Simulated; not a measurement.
Run report: SiNH2BrF2, nudged elastic band

The run: nudged elastic band of SiNH2BrF2. Method and program: UKS B3LYP-D4/def2-mTZVP.

One setting was made poor on purpose. It belongs to a series of runs on one base structure; here: band between the two ends.

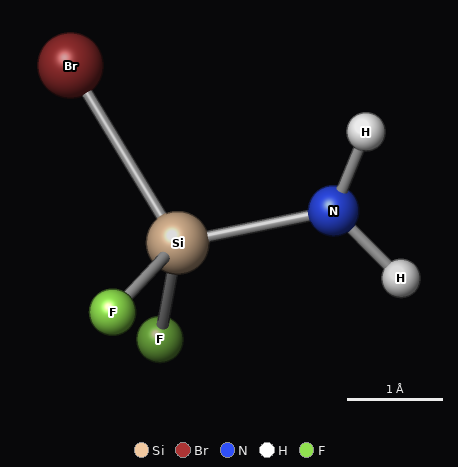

Figure 1. The input geometry (ball-and-stick view, seen on its broad side).

Input:
```yaml
crystal:
  periodic: [false, false, false]
  atoms:
    - { symbol: Si, position_ang: [-0.432857, 0.115916, 0.39975] }
    - { symbol: Br, position_ang: [0.590628, 1.190866, 2.033682] }
    - { symbol: "N", position_ang: [0.651512, -0.215953, -0.845369] }
    - { symbol: H, position_ang: [1.618644, -0.449116, -0.679231] }
    - { symbol: F, position_ang: [-1.639056, 0.973952, -0.190194] }
    - { symbol: F, position_ang: [-1.133352, -1.159397, 1.058587] }
    - { symbol: H, position_ang: [0.344481, -0.456068, -1.777225] }
magnetization:
  spin_polarized: true
basis:
  gaussian: { orbitals: def2-mTZVP }
hamiltonian:
  xc: b3lyp
  dispersion: d4
neb:
  order_check: false
  images: 1
  f_tol: 0.05
  max_iterations: 60
  climbing: true
  final_atoms:
    - { symbol: Si, position_ang: [-1.18411092, -0.15252178, -0.20170687] }
    - { symbol: Br, position_ang: [2.71365781, 0.30672126, 1.54884045] }
    - { symbol: "N", position_ang: [0.33493387, 0.06744192, -0.58980656] }
    - { symbol: H, position_ang: [1.60225267, 0.19419447, 0.54955323] }
    - { symbol: F, position_ang: [-2.50151618, -0.29248339, -1.06353658] }
    - { symbol: F, position_ang: [-1.6294304, -0.27734502, 1.30081198] }
    - { symbol: H, position_ang: [0.66421315, 0.15419254, -1.54415565] }
  initial_path:
    images:
      - { positions_ang: [[-0.432857, 0.115916, 0.39975], [0.590628, 1.190866, 2.033682], [0.651512, -0.215953, -0.845369], [1.618644, -0.449116, -0.679231], [-1.639056, 0.973952, -0.190194], [-1.133352, -1.159397, 1.058587], [0.344481, -0.456068, -1.777225]] }
      - { positions_ang: [[-0.70603624, -0.059289, 0.1489712], [1.26418909, 0.97397819, 1.67376102], [0.57618169, -0.32966665, -0.85500012], [1.56776437, 0.2064402, -0.1418018], [-1.87836978, 0.99078576, -0.04758818], [-1.45761695, -1.13954877, 1.03053166], [0.63388781, -0.64249972, -1.80887378]] }
      - { positions_ang: [[-1.18411092, -0.15252178, -0.20170687], [2.71365781, 0.30672126, 1.54884045], [0.33493387, 0.06744192, -0.58980656], [1.60225267, 0.19419447, 0.54955323], [-2.50151618, -0.29248339, -1.06353658], [-1.6294304, -0.27734502, 1.30081198], [0.66421315, 0.15419254, -1.54415565]] }
```

Run as:
```bash
dft run input.yaml --threads 4 --pin off --max-ram 5120MiB --backend cpu --events-out ev --progress --plain --runs-dir out
```

Output:
```
Engine: dft, aarch64-unknown-linux-gnu
Functional definition: B3LYP
  parameter a0 = 0.2
  parameter ax = 0.72
  parameter ac = 0.81
  exchange = (1 - a0 - ax)*slater_x + ax*b88_x + a0*exact_x
  correlation = (1 - ac)*vwn_rpa_c + ac*lyp_c
1131 factors; integrals over basis functions are off by at most 5.0e-4 eV
mean field evaluation 1: about -84880.8850 eV, gradient 5.4e1 eV
mean field evaluation 2: about -84867.9085 eV, gradient 7.8e1 eV
mean field evaluation 4: about -84890.1917 eV, gradient 2.1e0 eV
mean field evaluation 8: about -84890.2228 eV, gradient 1.3e-1 eV
mean field evaluation 16: about -84890.2229 eV, gradient 2.7e-5 eV
mean field -84890.22288761 eV, -3119.6581504601 hartree, gradient 2.7e-5 eV, S^2 0.000000; 0 other end points of the search recorded, 0 dependent functions left out
the calculation of the forces begins
reference -84890.22312422 eV, -3119.6581591552 hartree; 38, 38 occupied and 83, 83 virtual orbitals, 1131 factors
1131 factors; integrals over basis functions are off by at most 5.9e-4 eV
mean field evaluation 32: about -84886.9102 eV, gradient 3.3e-4 eV
mean field -84886.91021556 eV, -3119.5364120074 hartree, gradient 3.0e-5 eV, S^2 0.000000; 0 other end points of the search recorded, 0 dependent functions left out
[... from here on the field's lines of each further geometry are left out, up to the last ...]
NEB iter   1: max|band force component| = 4.142e0 eV/Å  barrier→ = 3.3703 eV  barrier← = 0.0000 eV  Δτ_max = 0.1979 Å  (89 SCF iters)
NEB iter   2: max|band force component| = 2.980e0 eV/Å  barrier→ = 3.3703 eV  barrier← = 0.0000 eV  Δτ_max = 0.1990 Å  (32 SCF iters)
NEB iter   3: max|band force component| = 2.541e0 eV/Å  barrier→ = 3.3703 eV  barrier← = 0.0000 eV  Δτ_max = 0.1978 Å  (32 SCF iters)
NEB iter   4: max|band force component| = 2.017e0 eV/Å  barrier→ = 3.3703 eV  barrier← = 0.0000 eV  Δτ_max = 0.1990 Å  (31 SCF iters)
NEB iter   5: max|band force component| = 1.037e0 eV/Å  barrier→ = 3.3703 eV  barrier← = 0.0000 eV  Δτ_max = 0.1688 Å  (33 SCF iters)
NEB iter   6: max|band force component| = 1.305e0 eV/Å  barrier→ = 2.6310 eV  barrier← = -0.7393 eV  CI = image 1  Δτ_max = 0.2000 Å  (33 SCF iters)
NEB iter   7: max|band force component| = 2.420e0 eV/Å  barrier→ = 2.4707 eV  barrier← = -0.8995 eV  CI = image 1  Δτ_max = 0.1997 Å  (33 SCF iters)
NEB iter   8: max|band force component| = 2.816e0 eV/Å  barrier→ = 2.7171 eV  barrier← = -0.6532 eV  CI = image 1  Δτ_max = 0.2000 Å  (32 SCF iters)
NEB iter   9: max|band force component| = 2.743e0 eV/Å  barrier→ = 3.6095 eV  barrier← = 0.2392 eV  CI = image 1  Δτ_max = 0.1972 Å  (36 SCF iters)
NEB iter  10: max|band force component| = 1.097e0 eV/Å  barrier→ = 3.5328 eV  barrier← = 0.1625 eV  CI = image 1  Δτ_max = 0.0961 Å  (33 SCF iters)
NEB iter  11: max|band force component| = 4.786e-1 eV/Å  barrier→ = 3.5086 eV  barrier← = 0.1383 eV  CI = image 1  Δτ_max = 0.0774 Å  (34 SCF iters)
NEB iter  12: max|band force component| = 3.902e-1 eV/Å  barrier→ = 3.5029 eV  barrier← = 0.1327 eV  CI = image 1  Δτ_max = 0.0683 Å  (33 SCF iters)
NEB iter  13: max|band force component| = 2.721e-1 eV/Å  barrier→ = 3.4999 eV  barrier← = 0.1296 eV  CI = image 1  Δτ_max = 0.0414 Å  (32 SCF iters)
NEB iter  14: max|band force component| = 1.649e-1 eV/Å  barrier→ = 3.4965 eV  barrier← = 0.1262 eV  CI = image 1  Δτ_max = 0.0336 Å  (34 SCF iters)
NEB iter  15: max|band force component| = 1.131e-1 eV/Å  barrier→ = 3.4934 eV  barrier← = 0.1232 eV  CI = image 1  Δτ_max = 0.0145 Å  (33 SCF iters)
NEB iter  16: max|band force component| = 8.658e-2 eV/Å  barrier→ = 3.4909 eV  barrier← = 0.1206 eV  CI = image 1  Δτ_max = 0.0468 Å  (33 SCF iters)
NEB iter  17: max|band force component| = 8.232e-2 eV/Å  barrier→ = 3.4882 eV  barrier← = 0.1180 eV  CI = image 1  Δτ_max = 0.0234 Å  (33 SCF iters)
NEB iter  18: max|band force component| = 7.194e-2 eV/Å  barrier→ = 3.4867 eV  barrier← = 0.1164 eV  CI = image 1  Δτ_max = 0.0234 Å  (33 SCF iters)
NEB iter  19: max|band force component| = 8.864e-2 eV/Å  barrier→ = 3.4843 eV  barrier← = 0.1141 eV  CI = image 1  Δτ_max = 0.0117 Å  (33 SCF iters)
NEB iter  20: max|band force component| = 9.452e-2 eV/Å  barrier→ = 3.4833 eV  barrier← = 0.1130 eV  CI = image 1  Δτ_max = 0.0117 Å  (28 SCF iters)
NEB iter  21: max|band force component| = 9.616e-2 eV/Å  barrier→ = 3.4824 eV  barrier← = 0.1122 eV  CI = image 1  Δτ_max = 0.0234 Å  (28 SCF iters)
NEB iter  22: max|band force component| = 9.841e-2 eV/Å  barrier→ = 3.4806 eV  barrier← = 0.1103 eV  CI = image 1  Δτ_max = 0.0234 Å  (33 SCF iters)
NEB iter  23: max|band force component| = 1.014e-1 eV/Å  barrier→ = 3.4788 eV  barrier← = 0.1085 eV  CI = image 1  Δτ_max = 0.0468 Å  (33 SCF iters)
NEB iter  24: max|band force component| = 1.148e-1 eV/Å  barrier→ = 3.4757 eV  barrier← = 0.1054 eV  CI = image 1  Δτ_max = 0.0234 Å  (33 SCF iters)
NEB iter  25: max|band force component| = 1.193e-1 eV/Å  barrier→ = 3.4746 eV  barrier← = 0.1043 eV  CI = image 1  Δτ_max = 0.0234 Å  (34 SCF iters)
NEB iter  26: max|band force component| = 1.692e-1 eV/Å  barrier→ = 3.4739 eV  barrier← = 0.1036 eV  CI = image 1  Δτ_max = 0.0117 Å  (33 SCF iters)
NEB iter  27: max|band force component| = 1.104e-1 eV/Å  barrier→ = 3.4733 eV  barrier← = 0.1030 eV  CI = image 1  Δτ_max = 0.0235 Å  (27 SCF iters)
NEB iter  28: max|band force component| = 1.159e-1 eV/Å  barrier→ = 3.4726 eV  barrier← = 0.1023 eV  CI = image 1  Δτ_max = 0.0235 Å  (34 SCF iters)
NEB iter  29: max|band force component| = 5.779e-2 eV/Å  barrier→ = 3.4721 eV  barrier← = 0.1019 eV  CI = image 1  Δτ_max = 0.0138 Å  (33 SCF iters)
NEB iter  30: max|band force component| = 5.552e-2 eV/Å  barrier→ = 3.4718 eV  barrier← = 0.1015 eV  CI = image 1  Δτ_max = 0.0069 Å  (28 SCF iters)
the calculation of the forces begins
reference -84886.78574209 eV, -3119.5318376918 hartree; 38, 38 occupied and 83, 83 virtual orbitals, 1131 factors
1131 factors; integrals over basis functions are off by at most 6.4e-4 eV
mean field -84886.78550560 eV, -3119.5318290011 hartree, gradient 2.6e-5 eV, S^2 0.000000; 1 other end points of the search recorded, 0 dependent functions left out
the calculation of the forces begins
reference -84886.78574209 eV, -3119.5318376918 hartree; 38, 38 occupied and 83, 83 virtual orbitals, 1131 factors
NEB iter  31: max|band force component| = 4.599e-2 eV/Å  barrier→ = 3.4716 eV  barrier← = 0.1014 eV  CI = image 1  Δτ_max = 0.0000 Å  (59 SCF iters)
```

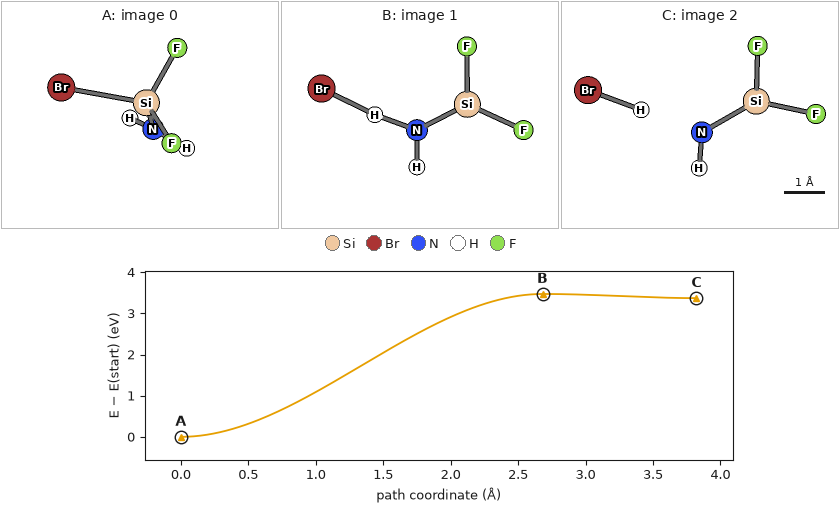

Figure 2. Images of the last band (counted from 0; ball-and-stick, seen at a tilt) above the energy along the path; the line is a cubic interpolation that uses the forces. The highest image is number 1, 3.472 eV above the start and 0.101 eV above the end (the climbing image); the end lies 3.370 eV above the start. The path is 3.82 Å long. The band converged in 31 iterations.

```
Total energy: -84887.05047065 eV, -3119.5415662871 hartree
Atom 0 at    -1.023707    -0.141984    -0.067994 Å, force     0.044265    -0.016138     0.028665 eV/Å
Atom 1 at     2.239257     0.559931     1.602715 Å, force     0.000125    -0.000393    -0.000736 eV/Å
Atom 2 at     0.467219    -0.189026    -0.659646 Å, force    -0.030898     0.009397    -0.031068 eV/Å
Atom 3 at     1.318020     0.007707     0.152850 Å, force     0.000056    -0.000888     0.016814 eV/Å
Atom 4 at    -2.342535     0.300430    -0.798220 Å, force    -0.000305     0.000583    -0.005613 eV/Å
Atom 5 at    -1.369346    -0.580439     1.387177 Å, force    -0.011440     0.008020    -0.009996 eV/Å
Atom 6 at     0.711092     0.043581    -1.616883 Å, force    -0.001803    -0.000580     0.001934 eV/Å
Dipole moment:    -1.290070    -0.251949    -1.112191 e Å
this run last wrote the band of iteration 31 to [file]
```

The last band as extended XYZ (Å, eV, eV/Å):
```
7
Properties=species:S:1:pos:R:3:forces:R:3 image=0 energy=-84890.52188
Si   -0.4329    0.1159    0.3997    0.0084   0.0029   0.0048
Br    0.5906    1.1909    2.0337   -0.0001  -0.0005  -0.0008
N     0.6515   -0.2160   -0.8454    0.0048  -0.0017  -0.0035
H     1.6186   -0.4491   -0.6792   -0.0037   0.0008   0.0020
F    -1.6391    0.9740   -0.1902   -0.0046   0.0020  -0.0043
F    -1.1334   -1.1594    1.0586   -0.0024  -0.0047   0.0012
H     0.3445   -0.4561   -1.7772   -0.0025   0.0012   0.0006
7
Properties=species:S:1:pos:R:3:forces:R:3 image=1 energy=-84887.05023
Si   -1.0237   -0.1420   -0.0680    0.0443  -0.0161   0.0287
Br    2.2393    0.5599    1.6027    0.0001  -0.0004  -0.0007
N     0.4672   -0.1890   -0.6596   -0.0309   0.0094  -0.0311
H     1.3180    0.0077    0.1529    0.0001  -0.0009   0.0168
F    -2.3425    0.3004   -0.7982   -0.0003   0.0006  -0.0056
F    -1.3693   -0.5804    1.3872   -0.0114   0.0080  -0.0100
H     0.7111    0.0436   -1.6169   -0.0018  -0.0006   0.0019
7
Properties=species:S:1:pos:R:3:forces:R:3 image=2 energy=-84887.15161
Si   -1.1841   -0.1525   -0.2017    0.0232   0.0013   0.0078
Br    2.7137    0.3067    1.5488   -0.0016  -0.0002  -0.0012
N     0.3349    0.0674   -0.5898   -0.0274  -0.0009  -0.0066
H     1.6023    0.1942    0.5496    0.0042   0.0005   0.0016
F    -2.5015   -0.2925   -1.0635   -0.0053  -0.0001   0.0003
F    -1.6294   -0.2773    1.3008   -0.0032  -0.0003  -0.0050
H     0.6642    0.1542   -1.5442    0.0100  -0.0002   0.0030
```

Results in brief:

```tsv
quantity	value
outcome	converged
barrier, forward	3.472 eV
barrier, backward	0.101 eV
hardware	4 threads of Arm Neoverse N1, 16 GiB of memory available, shared host
wall time	2.7 min (CPU time 10 min)
peak memory	0.44 GiB
```

Remarks:

A deliberately poor setting: few images. The order of the saddle point was not checked.
